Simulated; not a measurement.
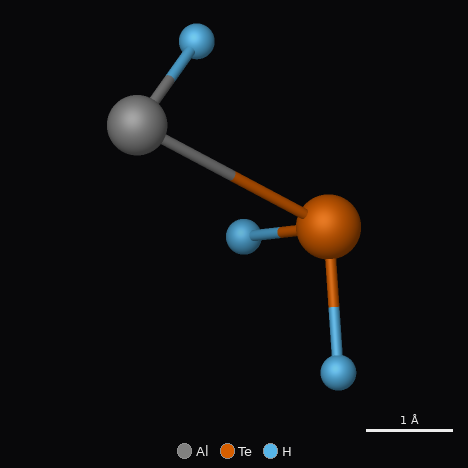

A ball-and-stick model of a molecule. Every bond is drawn as one stick, whatever its order.

Computed geometry: PBE-D4/def2-SVP optimisation. No frequency run is at hand to confirm it as a minimum.

Which formula does it have?

AlH₃Te, 5 atoms: 1 aluminium, 3 hydrogen and 1 tellurium.

How many sets of symmetry-equivalent atoms are there?

5: 1 Al, 1 Te, 1 H, 1 H, 1 H.

How many bonds of each kind are drawn?

2 Te–H, 1 Al–Te, 1 Al–H. Sticks follow a distance rule.

Time and hardware: the run behind this (5 atoms in its input) took 15 s of wall time on 2 threads of Arm Neoverse V1. The host was shared, so the time is rough. The program was a development build.
